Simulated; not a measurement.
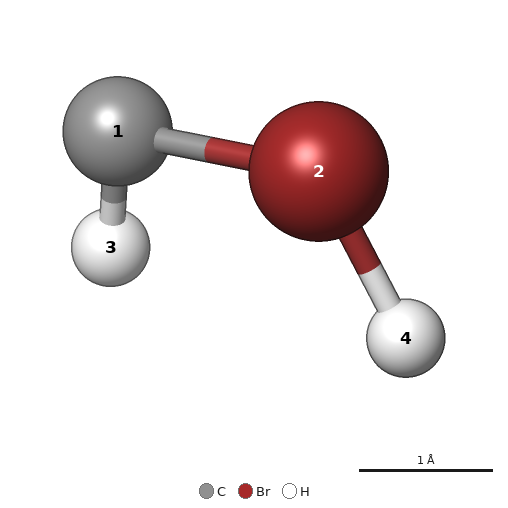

Atoms carry their numbers in the input. Charge +1, singlet. The geometry was computed by an optimisation with PBE0-D4/def2-TZVP. No frequency run is at hand to confirm it as a minimum.

How are the neighbours of atom 2 arranged?

Br2 has 2 neighbours (C1 at 1.86, H4 at 1.47 Å); the arrangement is bent.

What is the geometry at C1?

C1 has 2 neighbours (Br2 at 1.86, H3 at 1.11 Å); the arrangement is bent.

Run time: the PBE0-D4/def2-TZVP run behind this (4 atoms in its input) took 6 s of wall time on 2 threads of Arm Neoverse V2. The host was shared with other jobs. The program was a development build.
